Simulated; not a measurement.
# Geometry relaxation, with input and output: GaHClOF (charge +1)

System: GaHClOF, charge +1, multiplicity 2.
Method: wB97X-V/def2-SVP, UKS.

The geometry comes from this level: PBE0-D4/def2-TZVP. Figures and captions count atoms from 1; the log counts them from 0 in places.

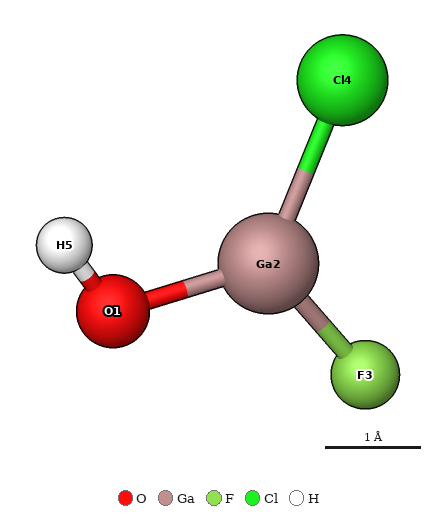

The starting structure (ball-and-stick view, seen at a tilt; atoms are numbered from 1 in the order of the input). Sticks mark near contacts. Bond lengths as drawn: Cl–Ga 2.11 Å, F–Ga 1.73 Å, Ga–O 1.76 Å and H–O 0.96 Å.

### Input
```yaml
basis:
  gaussian:
    orbitals: def2-SVP
crystal:
  periodic: [false, false, false]
  atoms:
    - {symbol: O, position_ang: [-0.411400, -1.212900, 0.567400]}
    - {symbol: Ga, position_ang: [0.024700, 0.194000, -0.397200]}
    - {symbol: F, position_ang: [-0.341800, 0.143700, -2.089800]}
    - {symbol: Cl, position_ang: [0.960300, 1.923100, 0.382300]}
    - {symbol: H, position_ang: [-0.182000, -1.121400, 1.495800]}
hamiltonian:
  xc: {name: wB97X-V}
total_charge: 1
magnetization:
  spin_polarized: true
  initial_magnetization: 1
relax: {}
```

Run as:
```bash
dft run input.yaml --threads 1 --pin off --max-ram 3480MiB --events-out events.jsonl --progress --plain --runs-dir runs
```

### Output
```
The last accepted step is kept in runs//last_step.txt (removed where the run ends without a failure and the disk answers)
Functional definition: wB97X-V
  name "wB97X-V"
  parameter omega = 0.3/bohr
  parameter cx = 0.167
  parameter cx1 = 0.603
  parameter cx2 = 1.194
  parameter css0 = 0.556
  parameter css1 = -0.257
  parameter cos0 = 1.219
  parameter cos1 = -1.850
  parameter b = 6.0
  parameter c = 0.01
  exchange = spin_sum(e_x_unif_sr(omega)*poly(b97_u_x, 1 - cx, cx1, cx2)) + cx*exact_x_sr(omega) + exact_x_lr(omega)
  correlation = spin_sum(e_c_pw_same_spin*poly(b97_u_same, css0, css1))
      + integral(e_c_pw_opposite_spin*poly(b97_u_opposite, cos0, cos1)) + vv10(b, c)
835 factors; integrals over basis functions are off by at most 3.2e-4 eV
216 factors; integrals over basis functions are off by at most 1.3e-6 eV
mean field evaluation 1: about -69634.9555 eV, gradient 6.2e1 eV
mean field evaluation 2: about -69599.1100 eV, gradient 1.1e2 eV
mean field evaluation 4: about -69648.8765 eV, gradient 7.0e0 eV
mean field evaluation 8: about -69649.0712 eV, gradient 5.4e-1 eV
mean field evaluation 16: about -69649.1244 eV, gradient 1.9e-2 eV
mean field evaluation 32: about -69649.1262 eV, gradient 6.0e-2 eV
mean field evaluation 64: about -69649.1264 eV, gradient 3.4e-4 eV
mean field -69649.12653916 eV, -2559.5581904406 hartree, gradient 1.2e-8 eV, S^2 0.770115; 6 other end points of the search recorded, 0 dependent functions left out
the calculation of the forces begins
reference -69649.12653757 eV, -2559.5581903822 hartree; 33, 32 occupied and 50, 51 virtual orbitals, 835 factors
relax step   1: F+E_penalty+E_count = -69649.12653916 eV  Δ(F+E_penalty+E_count) = +0.000e0 eV  max|allowed force component| = 2.659e0 eV/Å  Δτ_max = 0.0000 Å  (416 SCF iters, accepted)
these checks for a lower state are left out or cut short: starts, cluster_reference, orbital_swaps, neighbouring_geometries, increment
835 factors; integrals over basis functions are off by at most 2.9e-4 eV
216 factors; integrals over basis functions are off by at most 1.4e-6 eV
mean field evaluation 96: about -69649.3439 eV, gradient 1.0e-5 eV
mean field -69649.34389803 eV, -2559.5661782316 hartree, gradient 1.0e-5 eV, S^2 0.769387; 1 other end points of the search recorded, 0 dependent functions left out
[... from here on the field's lines of each further geometry are left out, up to the last ...]
relax step   2: F+E_penalty+E_count = -69649.34389803 eV  Δ(F+E_penalty+E_count) = -2.174e-1 eV  max|allowed force component| = 2.653e0 eV/Å  Δτ_max = 0.1947 Å  (136 SCF iters, accepted)
relax step   3: F+E_penalty+E_count = -69649.57048968 eV  Δ(F+E_penalty+E_count) = -2.266e-1 eV  max|allowed force component| = 2.926e0 eV/Å  Δτ_max = 0.1949 Å  (87 SCF iters, accepted)
relax step   4: F+E_penalty+E_count = -69649.88321630 eV  Δ(F+E_penalty+E_count) = -3.127e-1 eV  max|allowed force component| = 1.380e0 eV/Å  Δτ_max = 0.1113 Å  (72 SCF iters, accepted)
relax step   5: F+E_penalty+E_count = -69649.95927061 eV  Δ(F+E_penalty+E_count) = -7.605e-2 eV  max|allowed force component| = 4.242e-1 eV/Å  Δτ_max = 0.0854 Å  (108 SCF iters, accepted)
relax step   6: F+E_penalty+E_count = -69649.97514271 eV  Δ(F+E_penalty+E_count) = -1.587e-2 eV  max|allowed force component| = 3.499e-1 eV/Å  Δτ_max = 0.0643 Å  (68 SCF iters, accepted)
relax step   7: F+E_penalty+E_count = -69649.97808355 eV  Δ(F+E_penalty+E_count) = -2.941e-3 eV  max|allowed force component| = 1.620e-1 eV/Å  Δτ_max = 0.0152 Å  (70 SCF iters, accepted)
relax step   8: F+E_penalty+E_count = -69649.97852175 eV  Δ(F+E_penalty+E_count) = -4.382e-4 eV  max|allowed force component| = 2.525e-2 eV/Å  Δτ_max = 0.0066 Å  (53 SCF iters, accepted)
relax step   9: F+E_penalty+E_count = -69649.97863917 eV  Δ(F+E_penalty+E_count) = -1.174e-4 eV  max|allowed force component| = 1.561e-2 eV/Å  Δτ_max = 0.0049 Å  (58 SCF iters, accepted)
relax step  10: F+E_penalty+E_count = -69649.97878170 eV  Δ(F+E_penalty+E_count) = -1.425e-4 eV  max|allowed force component| = 2.165e-2 eV/Å  Δτ_max = 0.0099 Å  (59 SCF iters, accepted)
relax step  11: F+E_penalty+E_count = -69649.97947756 eV  Δ(F+E_penalty+E_count) = -6.959e-4 eV  max|allowed force component| = 7.636e-2 eV/Å  Δτ_max = 0.0437 Å  (66 SCF iters, accepted)
relax step  12: F+E_penalty+E_count = -69649.98105855 eV  Δ(F+E_penalty+E_count) = -1.581e-3 eV  max|allowed force component| = 1.736e-1 eV/Å  Δτ_max = 0.0552 Å  (65 SCF iters, accepted)
relax step  13: F+E_penalty+E_count = -69649.98400474 eV  Δ(F+E_penalty+E_count) = -2.946e-3 eV  max|allowed force component| = 3.547e-1 eV/Å  Δτ_max = 0.0792 Å  (64 SCF iters, accepted)
relax step  14: F+E_penalty+E_count = -69649.98493497 eV  Δ(F+E_penalty+E_count) = -9.302e-4 eV  max|allowed force component| = 8.473e-1 eV/Å  Δτ_max = 0.1992 Å  (64 SCF iters, accepted)
relax step  15: F+E_penalty+E_count = -69650.00291763 eV  Δ(F+E_penalty+E_count) = -1.798e-2 eV  max|allowed force component| = 3.963e-1 eV/Å  Δτ_max = 0.0449 Å  (58 SCF iters, accepted)
relax step  16: F+E_penalty+E_count = -69650.00739231 eV  Δ(F+E_penalty+E_count) = -4.475e-3 eV  max|allowed force component| = 3.639e-1 eV/Å  Δτ_max = 0.1158 Å  (62 SCF iters, accepted)
relax step  17: F+E_penalty+E_count = -69650.01915028 eV  Δ(F+E_penalty+E_count) = -1.176e-2 eV  max|allowed force component| = 1.168e-1 eV/Å  Δτ_max = 0.0684 Å  (61 SCF iters, accepted)
relax step  18: F+E_penalty+E_count = -69650.02003277 eV  Δ(F+E_penalty+E_count) = -8.825e-4 eV  max|allowed force component| = 8.130e-2 eV/Å  Δτ_max = 0.0222 Å  (63 SCF iters, accepted)
relax step  19: F+E_penalty+E_count = -69650.02078038 eV  Δ(F+E_penalty+E_count) = -7.476e-4 eV  max|allowed force component| = 3.691e-2 eV/Å  Δτ_max = 0.0514 Å  (62 SCF iters, accepted)
relax step  20: F+E_penalty+E_count = -69650.02096151 eV  Δ(F+E_penalty+E_count) = -1.811e-4 eV  max|allowed force component| = 1.398e-2 eV/Å  Δτ_max = 0.0136 Å  (64 SCF iters, accepted)
the calculation of the forces begins
reference -69650.02098323 eV, -2559.5910606539 hartree; 33, 32 occupied and 50, 51 virtual orbitals, 835 factors
relax step  21: F+E_penalty+E_count = -69650.02098492 eV  Δ(F+E_penalty+E_count) = -2.341e-5 eV  max|allowed force component| = 1.945e-3 eV/Å  Δτ_max = 0.0028 Å  (54 SCF iters, accepted)
835 factors; integrals over basis functions are off by at most 4.2e-4 eV
216 factors; integrals over basis functions are off by at most 1.1e-6 eV
mean field evaluation 256: about -69650.0072 eV, gradient 2.1e-1 eV
```

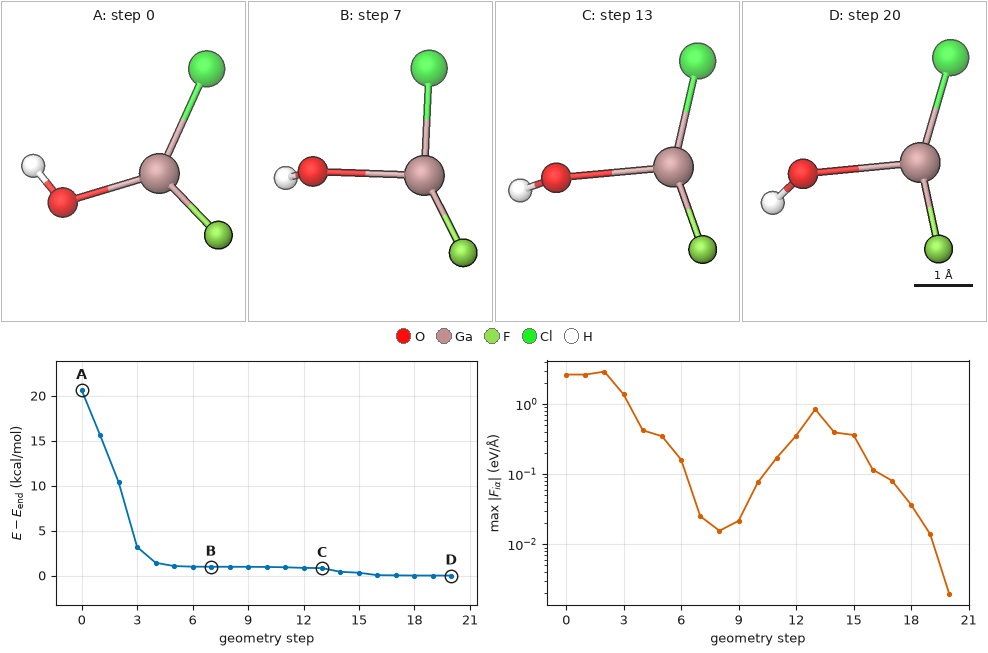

Frames of the relaxation (ball-and-stick view, seen at a tilt) above the curves, on which the letters mark them (the first geometry is step 0 here and step 1 in the log).

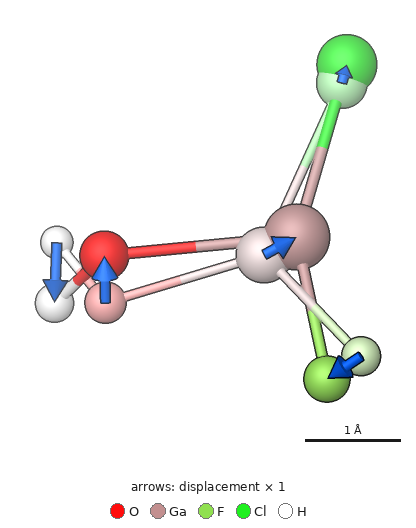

Start (faint) and end (solid) with the displacements as blue arrows, at true length (ball-and-stick view, seen at a tilt). The two geometries are laid on each other by the best rigid fit. After 20 geometry steps the energy has fallen by 20.6 kcal/mol. Largest force component: 2.7 eV/Å at the start, 0.0019 eV/Å at the end. The largest move after the best rigid fit is that of H5, 0.64 Å. By element the largest moves are H 0.64 Å, O 0.52 Å, F 0.45 Å, Ga 0.39 Å, Cl 0.20 Å. Among the contacts that change: O1–Ga2 1.761 → 2.040 Å, Ga2–Cl4 2.115 → 2.049 Å, Ga2–F3 1.733 → 1.700 Å, O1–H5 0.961 → 0.992 Å. Among the angles that change: F3–Ga2–Cl4 118.5° → 154.1°, O1–Ga2–F3 117.4° → 97.7°, O1–Ga2–Cl4 124.1° → 108.2°. (Atoms are counted from 1 in the order of the input.)

```
mean field -69650.02098492 eV, -2559.5910607158 hartree, gradient 2.3e-5 eV, S^2 0.752762; 3 other end points of the search recorded, 0 dependent functions left out
the calculation of the forces begins
reference -69650.02098323 eV, -2559.5910606539 hartree; 33, 32 occupied and 50, 51 virtual orbitals, 835 factors
Total energy: -69650.02098323 eV, -2559.5910606539 hartree
Atom 0 at     0.042980    -1.089441     0.692466 Å, force     0.000680    -0.001054     0.001285 eV/Å
Atom 1 at     0.183013     0.526481    -0.544835 Å, force     0.000143     0.000768     0.000671 eV/Å
Atom 2 at    -0.615341    -0.145801    -1.887091 Å, force    -0.001118    -0.000772    -0.001945 eV/Å
Atom 3 at     1.169926     2.017017     0.457290 Å, force     0.000629     0.000752     0.000524 eV/Å
Atom 4 at    -0.730778    -1.381757     1.240671 Å, force    -0.000334     0.000306    -0.000534 eV/Å
Dipole moment:    -0.309680    -0.511697     0.655874 e Å
```

### Trajectory as extended XYZ (Å, eV, eV/Å), 21 frames, from step=1 to step=21
```
5
Properties=species:S:1:pos:R:3:forces:R:3 step=1 energy=-69649.12654
O    -0.4114   -1.2129    0.5674    0.3054  -0.0665   0.1081
Ga    0.0247    0.1940   -0.3972   -0.8174  -0.2283  -2.6593
F    -0.3418    0.1437   -2.0898    0.2130   0.1499   0.8036
Cl    0.9603    1.9231    0.3823    0.4689   0.5690   0.5958
H    -0.1820   -1.1214    1.4958   -0.1700  -0.4242   1.1518
5
Properties=species:S:1:pos:R:3:forces:R:3 step=2 energy=-69649.34390
O    -0.2223   -1.2591    0.5624    0.1381   0.3678   2.6534
Ga   -0.0588    0.2143   -0.4662    0.4235   1.2982  -1.6751
F    -0.3793    0.1516   -2.1524   -0.0862  -0.0258   0.5423
Cl    1.0011    1.8721    0.4471   -0.4031  -0.8541   0.0206
H    -0.2910   -1.0523    1.5677   -0.0723  -0.7862  -1.5413
5
Properties=species:S:1:pos:R:3:forces:R:3 step=3 energy=-69649.57049
O    -0.0385   -1.2168    0.6117   -0.8542   0.7158   2.9260
Ga   -0.0444    0.2497   -0.5819    0.8892   1.5711  -0.4347
F    -0.4760    0.1245   -2.2322   -0.0870  -0.1465   0.4803
Cl    1.0070    1.7707    0.5659   -0.8077  -1.3275  -0.5644
H    -0.3983   -1.0016    1.5950    0.8596  -0.8130  -2.4072
5
Properties=species:S:1:pos:R:3:forces:R:3 step=4 energy=-69649.88322
O     0.0128   -1.1204    0.6332   -0.4952   0.2469   1.3796
Ga    0.0163    0.3150   -0.6463    0.5641   0.9137   0.2800
F    -0.5437    0.0454   -2.2205   -0.1144  -0.1041  -0.0632
Cl    0.9952    1.6943    0.6457   -0.4639  -0.7726  -0.4772
H    -0.4308   -1.0079    1.5464    0.5093  -0.2839  -1.1192
5
Properties=species:S:1:pos:R:3:forces:R:3 step=5 energy=-69649.95927
O     0.0627   -1.0591    0.6655   -0.2308   0.1425   0.3867
Ga    0.0254    0.3526   -0.6725    0.4236   0.4242   0.4193
F    -0.5693    0.0111   -2.2164   -0.1213  -0.0737  -0.1461
Cl    0.9977    1.6516    0.6695   -0.2925  -0.4165  -0.3124
H    -0.4666   -1.0297    1.5124    0.2209  -0.0765  -0.3475
5
Properties=species:S:1:pos:R:3:forces:R:3 step=6 energy=-69649.97514
O     0.0932   -1.0027    0.6701   -0.0228  -0.0649   0.1334
Ga    0.0624    0.3626   -0.6889   -0.1508  -0.0152  -0.3499
F    -0.6065   -0.0212   -2.2075    0.1452   0.1037   0.2653
Cl    0.9804    1.6043    0.7083   -0.0005  -0.0045  -0.0292
H    -0.4797   -1.0165    1.4765    0.0289  -0.0190  -0.0196
5
Properties=species:S:1:pos:R:3:forces:R:3 step=7 energy=-69649.97808
O     0.0901   -1.0110    0.6802    0.0127   0.0189  -0.0638
Ga    0.0548    0.3666   -0.6943    0.0644   0.0175   0.1620
F    -0.5965   -0.0102   -2.2083   -0.0436  -0.0223  -0.1110
Cl    0.9813    1.6086    0.6941   -0.0118  -0.0056  -0.0298
H    -0.4798   -1.0276    1.4868   -0.0218  -0.0086   0.0425
5
Properties=species:S:1:pos:R:3:forces:R:3 step=8 energy=-69649.97852
O     0.0881   -1.0124    0.6791   -0.0001   0.0014  -0.0162
Ga    0.0537    0.3657   -0.6897    0.0252   0.0166   0.0252
F    -0.5950   -0.0094   -2.2085   -0.0084  -0.0025  -0.0175
Cl    0.9835    1.6135    0.6903   -0.0095  -0.0059  -0.0153
H    -0.4805   -1.0309    1.4873   -0.0072  -0.0097   0.0237
5
Properties=species:S:1:pos:R:3:forces:R:3 step=9 energy=-69649.97864
O     0.0853   -1.0146    0.6792   -0.0072  -0.0019   0.0002
Ga    0.0550    0.3656   -0.6889    0.0090   0.0156  -0.0044
F    -0.5941   -0.0074   -2.2088    0.0004  -0.0034   0.0057
Cl    0.9839    1.6170    0.6869   -0.0034  -0.0027  -0.0065
H    -0.4803   -1.0341    1.4900    0.0012  -0.0076   0.0051
5
Properties=species:S:1:pos:R:3:forces:R:3 step=10 energy=-69649.97878
O     0.0812   -1.0168    0.6794   -0.0131  -0.0109   0.0128
Ga    0.0568    0.3682   -0.6873    0.0006   0.0192  -0.0217
F    -0.5927   -0.0069   -2.2070    0.0037  -0.0074   0.0201
Cl    0.9865    1.6246    0.6810    0.0009   0.0011   0.0010
H    -0.4820   -1.0425    1.4924    0.0079  -0.0021  -0.0123
5
Properties=species:S:1:pos:R:3:forces:R:3 step=11 energy=-69649.97948
O     0.0648   -1.0270    0.6788   -0.0366  -0.0485   0.0632
Ga    0.0665    0.3812   -0.6805   -0.0143   0.0498  -0.0491
F    -0.5890   -0.0091   -2.1950    0.0098  -0.0240   0.0525
Cl    0.9994    1.6591    0.6576    0.0091   0.0064   0.0098
H    -0.4919   -1.0777    1.4976    0.0320   0.0164  -0.0764
5
Properties=species:S:1:pos:R:3:forces:R:3 step=12 energy=-69649.98106
O     0.0468   -1.0399    0.6781   -0.0844  -0.0908   0.1426
Ga    0.0780    0.3979   -0.6708   -0.0250   0.0774  -0.0764
F    -0.5850   -0.0135   -2.1780    0.0169  -0.0389   0.0937
Cl    1.0165    1.7028    0.6286    0.0157   0.0132   0.0137
H    -0.5065   -1.1208    1.5005    0.0768   0.0389  -0.1736
5
Properties=species:S:1:pos:R:3:forces:R:3 step=13 energy=-69649.98401
O     0.0238   -1.0585    0.6774   -0.1795  -0.1385   0.2875
Ga    0.0950    0.4205   -0.6560   -0.0410   0.0970  -0.0957
F    -0.5806   -0.0204   -2.1516    0.0311  -0.0524   0.1532
Cl    1.0410    1.7658    0.5873    0.0176   0.0087   0.0097
H    -0.5294   -1.1810    1.5014    0.1718   0.0852  -0.3547
5
Properties=species:S:1:pos:R:3:forces:R:3 step=14 energy=-69649.98494
O    -0.0122   -1.1033    0.6735   -0.4946  -0.1857   0.6710
Ga    0.1393    0.4786   -0.6109   -0.0730   0.0376  -0.0703
F    -0.5791   -0.0538   -2.0631    0.0920  -0.0138   0.2940
Cl    1.1070    1.9262    0.4893   -0.0523  -0.1227  -0.0473
H    -0.6051   -1.3211    1.4697    0.5280   0.2845  -0.8473
5
Properties=species:S:1:pos:R:3:forces:R:3 step=15 energy=-69650.00292
O     0.0011   -1.0928    0.6819   -0.2231  -0.0799   0.2359
Ga    0.1418    0.4924   -0.6050   -0.1045  -0.1041  -0.0816
F    -0.5847   -0.0710   -2.0380    0.0516  -0.0171   0.1974
Cl    1.1155    1.9266    0.4899    0.0320   0.0325   0.0446
H    -0.6239   -1.3287    1.4296    0.2440   0.1686  -0.3963
5
Properties=species:S:1:pos:R:3:forces:R:3 step=16 energy=-69650.00739
O     0.0446   -1.0753    0.6619   -0.2686  -0.2551   0.3639
Ga    0.1911    0.4844   -0.6013   -0.1096   0.2147  -0.0186
F    -0.6328   -0.1258   -1.9615    0.1300   0.0518   0.0859
Cl    1.1164    1.9369    0.5302   -0.0262  -0.1069  -0.1473
H    -0.6695   -1.2937    1.3291    0.2745   0.0955  -0.2838
5
Properties=species:S:1:pos:R:3:forces:R:3 step=17 energy=-69650.01915
O     0.0318   -1.0889    0.6725   -0.0292  -0.0214   0.0400
Ga    0.1688    0.5218   -0.5705   -0.0493  -0.0608  -0.0688
F    -0.6103   -0.1381   -1.9343    0.0659   0.0722   0.1168
Cl    1.1519    1.9784    0.4890   -0.0184  -0.0104  -0.0363
H    -0.6924   -1.3466    1.3017    0.0310   0.0204  -0.0516
5
Properties=species:S:1:pos:R:3:forces:R:3 step=18 energy=-69650.02003
O     0.0354   -1.0900    0.6786    0.0122   0.0083  -0.0093
Ga    0.1724    0.5243   -0.5638   -0.0489  -0.0813  -0.0561
F    -0.6111   -0.1396   -1.9215    0.0431   0.0495   0.0782
Cl    1.1565    1.9878    0.4804    0.0052   0.0224  -0.0056
H    -0.7034   -1.3560    1.2848   -0.0116   0.0010  -0.0072
5
Properties=species:S:1:pos:R:3:forces:R:3 step=19 energy=-69650.02078
O     0.0422   -1.0849    0.6969    0.0069  -0.0210  -0.0015
Ga    0.1791    0.5226   -0.5465    0.0126   0.0369  -0.0079
F    -0.6133   -0.1392   -1.8974   -0.0025  -0.0104   0.0086
Cl    1.1684    2.0120    0.4570   -0.0080  -0.0107  -0.0026
H    -0.7265   -1.3839    1.2484   -0.0090   0.0051   0.0034
5
Properties=species:S:1:pos:R:3:forces:R:3 step=20 energy=-69650.02096
O     0.0417   -1.0915    0.6911   -0.0022   0.0085   0.0010
Ga    0.1835    0.5279   -0.5444   -0.0035  -0.0140   0.0044
F    -0.6147   -0.1463   -1.8858   -0.0012   0.0010  -0.0019
Cl    1.1705    2.0190    0.4563    0.0018   0.0019   0.0028
H    -0.7313   -1.3826    1.2413    0.0051   0.0026  -0.0062
5
Properties=species:S:1:pos:R:3:forces:R:3 step=21 energy=-69650.02098
O     0.0430   -1.0894    0.6925    0.0007  -0.0011   0.0013
Ga    0.1830    0.5265   -0.5448    0.0001   0.0008   0.0007
F    -0.6153   -0.1458   -1.8871   -0.0011  -0.0008  -0.0019
Cl    1.1699    2.0170    0.4573    0.0006   0.0008   0.0005
H    -0.7308   -1.3818    1.2407   -0.0003   0.0003  -0.0005
```

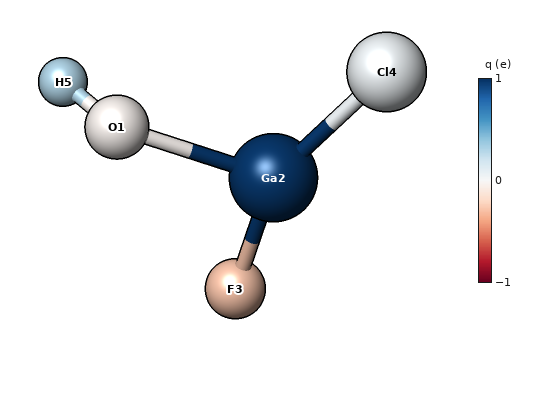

Mulliken charges, as the colour of each atom (ball-and-stick view, seen at a tilt; atoms are numbered from 1 in the order of the input). By element: O −0.04, Ga +0.97, F −0.28, Cl +0.05 and H +0.30 e.

### Summary

- outcome: converged
- total energy: −2559.591061 hartree
- basis functions: 83
- largest force: 0.002 eV/Å
- ⟨S²⟩: 0.753
- SCF solution under orbital rotations: stable
- hardware: 1 thread of Intel Xeon @ 2.90GHz (Ice Lake), 32 GiB of memory available, shared host
- wall time: 7.6 min
- peak memory: 0.42 GiB
